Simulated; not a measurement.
# Amorphous Bi₅.₀O₆₅.₈Te₂₉.₂: density of states

Amorphous Bi₅.₀O₆₅.₈Te₂₉.₂. The cell has 120 atoms. It was melted and quenched with a machine-learned potential, then relaxed with the functional used here. Computed with PBEsol (a plane-wave cutoff of 420 eV and the Γ point alone). The curves show what each element contributes.

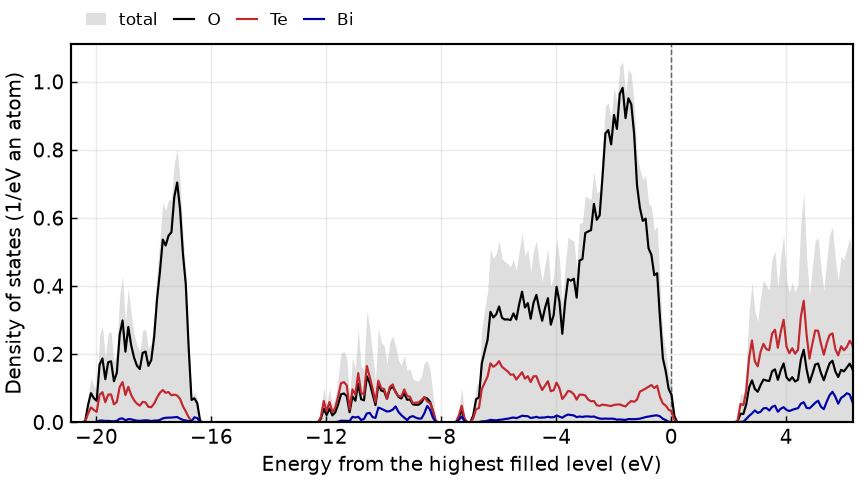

The gap between the highest filled and the lowest empty level is 2.4 eV. Only the Γ point was run; other k-points may narrow this a little. The uppermost 1.5 eV of filled states are mostly O p (about 85 %). In the first eV above the gap, Te p has the largest share (about 55 %). PBEsol as a rule gives too small a gap. Spin–orbit coupling is left out. Another cell of the same composition would give somewhat different levels, above all at the edges of the gap, where single levels can stand apart from the rest.

Measured cost: 72 s on 4 threads of Intel Xeon Platinum 8259CL at 2.50GHz (Skylake/Cascade Lake), shared host (SCF and DOS, PBEsol, Bi6Te35O79, 120 atoms, k-mesh 1×1×1, cutoff 420 eV).
